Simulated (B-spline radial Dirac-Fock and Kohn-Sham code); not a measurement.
Neutral hassium. Computed with a radial B-spline solver: Dirac partial waves in the static Dirac–Fock field with Furness–McCarthy exchange, no polarisation or absorption.

Before looking at the plot, say what to expect. Its caption: Differential cross section for elastic electron scattering against angle at 29.1 keV, computed at the marked angles.

At 29.1 keV the cross section is 540 bohr²/sr at 0°, 0.0019 at 90° and 0.0035 at 180°, with a minimum near 100°; the integral is 2.25 bohr².

Here it is:

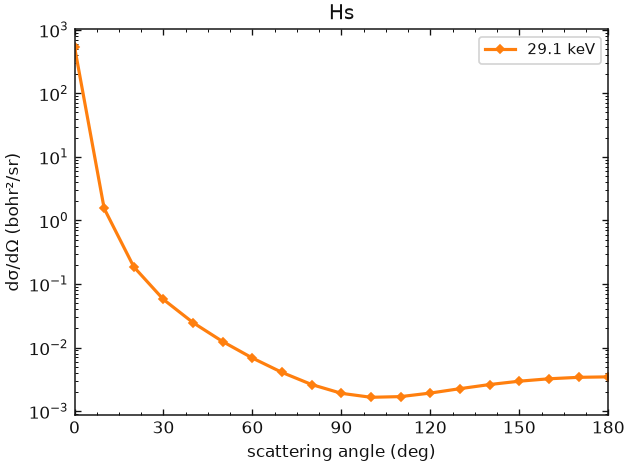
